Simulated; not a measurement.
Single-point calculation of SnH2F

SnH2F, multiplicity 2, computed with HF/def2-SVP, UHF, core potentials def2-SVP.

The geometry was optimised with wB97X-V/def2-SVP.

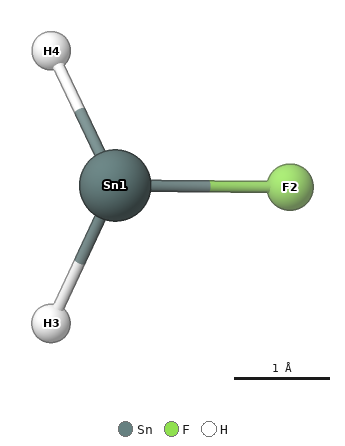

The structure as given in the input (ball-and-stick view, seen on its broad side; atoms are numbered from 1 in the order of the input). Sticks mark near contacts.

The input
```yaml
crystal:
  periodic: [false, false, false]
  atoms:
    - {symbol: Sn, position_ang: [0.143099, 0.920507, 0.309985]}
    - {symbol: F, position_ang: [-0.883705, 1.534528, -1.225547]}
    - {symbol: H, position_ang: [-0.580480, 1.736892, 1.648586]}
    - {symbol: H, position_ang: [1.746586, 1.474273, -0.012624]}
basis:
  gaussian:
    orbitals: def2-SVP
magnetization:
  spin_polarized: true
  initial_magnetization: 1
hamiltonian:
  xc: hf
```

Run on 1 thread of Arm Neoverse V1, 24 GiB of memory available, shared host.

Command:
```bash
dft run molecule.yaml --threads 1 --pin off --max-ram 3480MiB --events-out events.jsonl --progress --plain --runs-dir runs
```

What the program printed
```
Functional definition: HF
  name "HF"
  exchange = exact_x
  correlation = 0
570 factors; integrals over basis functions are off by at most 4.3e-4 eV
mean field evaluation 1: about -8538.1254 eV, gradient 2.1e1 eV
mean field evaluation 2: about -8538.1843 eV, gradient 2.1e1 eV
mean field evaluation 4: about -8540.1861 eV, gradient 1.6e0 eV
mean field evaluation 8: about -8540.2430 eV, gradient 2.4e-1 eV
mean field evaluation 16: about -8540.2445 eV, gradient 1.7e-5 eV
mean field -8540.24452554 eV, -313.8481975279 hartree, gradient 1.7e-5 eV, S^2 0.755079; 0 other end points of the search recorded, 0 dependent functions left out
reference -8540.24452554 eV, -313.8481975279 hartree; 17, 16 occupied and 33, 34 virtual orbitals, 570 factors
Total energy: -8540.24452554 eV, -313.8481975279 hartree
```

Key numbers

| quantity | value |
| --- | --- |
| outcome | converged |
| total energy | −313.848198 hartree |
| basis functions | 50 |
| ⟨S²⟩ | 0.755 |
| SCF solution under orbital rotations | stable |
| peak memory | 0.089 GiB |

The run behind this (4 atoms in its input) needed 0.5 s (wall time) on one thread of Arm Neoverse V1. The machine was shared with other jobs. The program was a development build.
